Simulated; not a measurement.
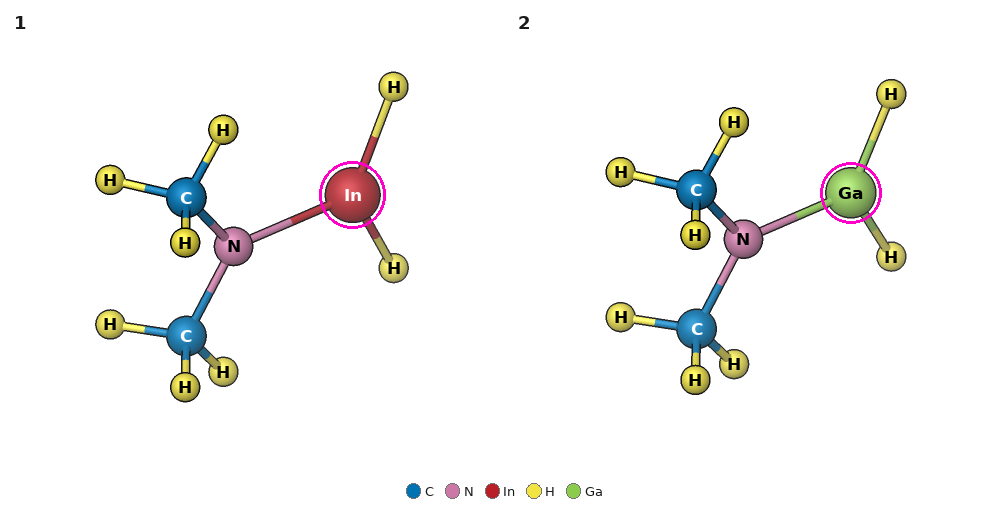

2 molecules with one skeleton, seen from the same side and at one scale; the atom that differs is circled. Charge 0, singlet. Computed geometries: PBE0-D4/def2-TZVP optimisations, one conformation each. Properties computed with an electronic-structure code. Elements past Kr carry core potentials.

One atom differs, called X below: In in panel 1, Ga in panel 2. Their formulas are C2H8InN (`C[N](C)[InH2]`), C2H8GaN (`C[N](C)[GaH2]`).

Question: In which is the HOMO energy (Kohn–Sham orbital) higher (revPBE-D4/def2-TZVPP)?

Answer: In panel 1 (X = In).

Question: In which is the angle H–X–H larger (PBE0-D4/def2-TZVP)?

Answer: In panel 1 (X = In).

Give the values. With PBE0-D4/def2-TZVP: mean length of X–H (Å), length of X–N (Å), angle H–X–H (°), dipole moment (D), harmonic zero-point energy (kJ/mol). With revPBE-D4/def2-TZVPP: HOMO energy (Kohn–Sham orbital) (eV), HOMO–LUMO gap (eV).

```tsv
quantity	1 (In)	2 (Ga)	2 − 1
mean length of X–H (Å)	1.712	1.561	−0.151
length of X–N (Å)	2.019	1.820	−0.199
angle H–X–H (°)	132.2	127.9	−4.3
HOMO energy (Kohn–Sham orbital) (eV)	−4.76	−5.13	−0.37
HOMO–LUMO gap (eV)	2.99	3.65	+0.66
dipole moment (D)	0.11	0.77	+0.66
harmonic zero-point energy (kJ/mol)	245.0	251.0	+6.0
```

Timing: 6 timed runs behind this (inputs of 12 atoms) needed 1.9 s to 2.8 min of wall time each (median 23 s), on 4 threads of Arm Neoverse V1 (where recorded). Some hosts were shared, and the program was a development build.
